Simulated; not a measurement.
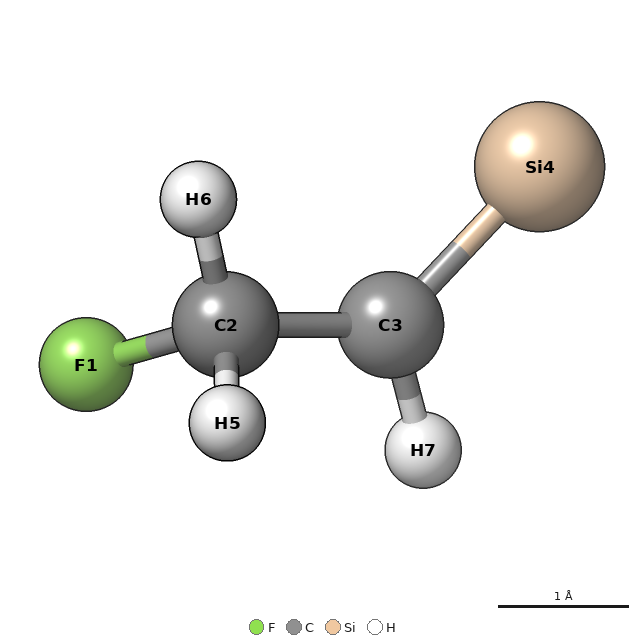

Numbered structure. The geometry was computed by an optimisation with PBE0-D4/def2-TZVP. No frequency run is at hand to confirm it as a minimum.

Estimate the angles F1–C2–C3, F1–C2–H5, F1–C2–H6, C3–C2–H5, C3–C2–H6, H5–C2–H6, C2–C3–Si4, C2–C3–H7, Si4–C3–H7.

```json
{"angle": "F1–C2–C3", "degrees": "111.1"}
{"angle": "F1–C2–H5", "degrees": "106.6"}
{"angle": "F1–C2–H6", "degrees": "107.1"}
{"angle": "C3–C2–H5", "degrees": "111.2"}
{"angle": "C3–C2–H6", "degrees": "112.3"}
{"angle": "H5–C2–H6", "degrees": "108.4"}
{"angle": "C2–C3–Si4", "degrees": "132.0"}
{"angle": "C2–C3–H7", "degrees": "114.0"}
{"angle": "Si4–C3–H7", "degrees": "114.0"}
```

Time and hardware: the PBE0-D4/def2-TZVP run behind this (7 atoms in its input) needed 31 s on 2 threads of Arm Neoverse V2. The host was shared, so the time is rough. The program was a development build.
